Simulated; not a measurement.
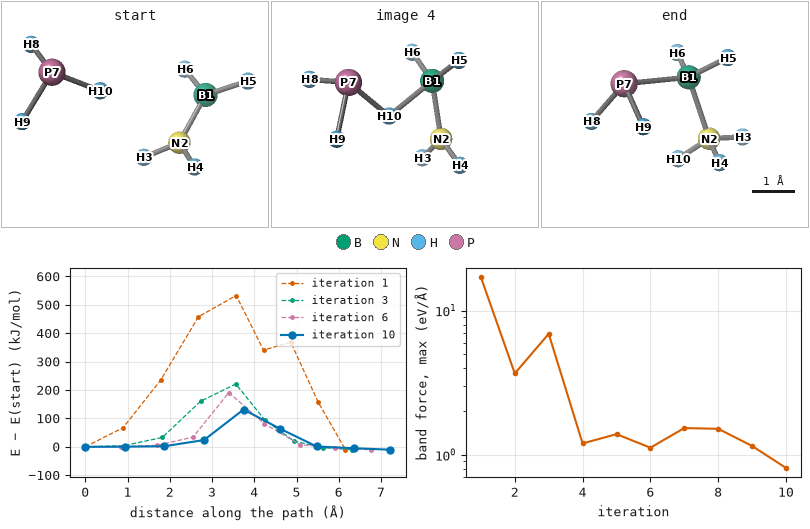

NEB run on BPNH₇, made up of BNH4 and PH3. Images are numbered from 0 (start) to 8 (end). The plot follows the band through its iterations. The picture is a ball-and-stick view, seen at a tilt.

Level of theory: RKS PBE/6-31G*. Run with 7 movable images; climbing image; force threshold 0.03 eV/Å; iteration limit 10; starting path through a guess of the saddle point.

How did the profile develop, and is the result final?

Answer. The result isn't final. The band hadn't converged when the run stopped after 10 iterations. The largest component of the band force went from 17 to 0.81 eV/Å. The barrier read from it is provisional: over the last two iterations the highest image moved from 157.7 kJ/mol to 131.2 kJ/mol. The iteration limit was low. The first iteration put the highest image at 532.9 kJ/mol. The highest point, image 4, lies 131.2 kJ/mol above the start and 141.5 kJ/mol above the end; the end is at −10.3 kJ/mol relative to the start.

Limits of the set-up: the start holds two separate molecules, 2.8 Å apart at their closest, whose relative position is a soft coordinate and is computed without a dispersion correction.

Cost: the PBE/6-31G* path search behind this (10 atoms in its input) lasted 2.2 min of wall time on one thread of Arm Neoverse V1, with a peak memory of 0.1 GiB. Launch command: `dft run input.yaml --threads 1 --pin off --max-ram 2048MiB --backend cpu --events-out ev --progress --plain --runs-dir out`. The host was shared, and the program was a development build.
